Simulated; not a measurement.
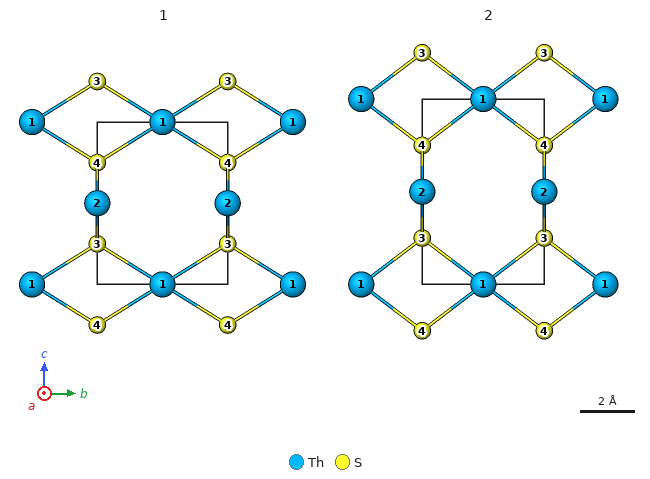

Two geometries of solid ThS (built on the PtS type) (coarse preliminary run), drawn at one scale. One is the start of a relaxation, the other its converged end. Style: ball-and-stick. Shown: the cell of the calculation, along the a axis.

Theory: DFT PBEsol, scalar-relativistic, plane waves, PAW. Settings: plane-wave cutoff 420 eV; k-point mesh 4 × 4 × 4; occupations gaussian; smearing width 0.05 eV; no spin polarisation; cell relaxed at fixed volume; force threshold 0.04 eV/Å; at most 40 steps.

> Which of the two is the end point?

Structure 2 is the relaxed one. The atoms keep their places relative to the cell (all moves are under 0.005 Å). The drawn cell changes at constant volume: a = b 4.869 → 4.557 Å (−6.4 %), c 6.063 → 6.921 Å (+14.2 %). Some distances before and after: Th1–S3 2.868 → 2.861 Å. Among the angles between lasting bonds that change: S3–Th1–S3 116.2° → 105.6°, Th1–S3–Th1 116.2° → 105.6°, S3–Th1–S4 63.8° → 74.4°. The space group stays P4_2/mmc (No. 131). After 3 accepted moves (4 points after the start) the energy has fallen by 147 meV per atom. All forces vanish by symmetry, so only the cell relaxes. Pressure: −7.59 GPa at the start and −7.98 GPa at the end. At 1 point the geometry stayed and the basis and grid were re-selected for the new cell (energy shift of 1.4 meV per atom at most each time). The run took of the order of 25 core-seconds on a shared host.
